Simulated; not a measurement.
# Si on W(100): the work function

The potential energy of an electron, averaged over planes parallel to the surface, for a clean slab of W(100) and one with Si on its upper face (PBE). Zero is each slab's Fermi level.

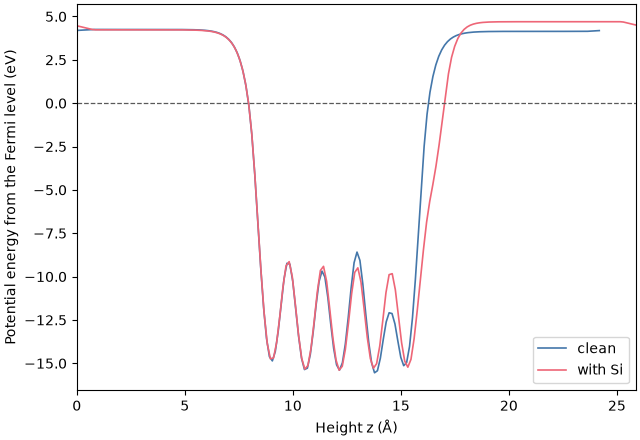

There is one Si atom to 20.0 Å² of surface. Si raises the work function of the covered face from 4.14 to 4.70 eV; the bare lower face of the same slab stays at 4.23 eV. A rise means that the layer carries a dipole with its negative end outwards, of 0.06 e Å for each adsorbate. The slopes at the cell's edges are the counter-step of the dipole correction.

Values given without a source come from calculations.

Measured cost of the runs behind these results (PBE, cutoff 420 eV), all on 4 threads of Intel Xeon Platinum 8259CL at 2.50GHz (Skylake/Cascade Lake), shared host:

| run | formula | atoms | k-mesh | wall time |
| --- | --- | --- | --- | --- |
| relaxation of atoms | W | 5 | 10×10×1 | 32 s |
| relaxation of atoms and DOS | SiW10 | 22 | 5×5×1 | 6.2 min |
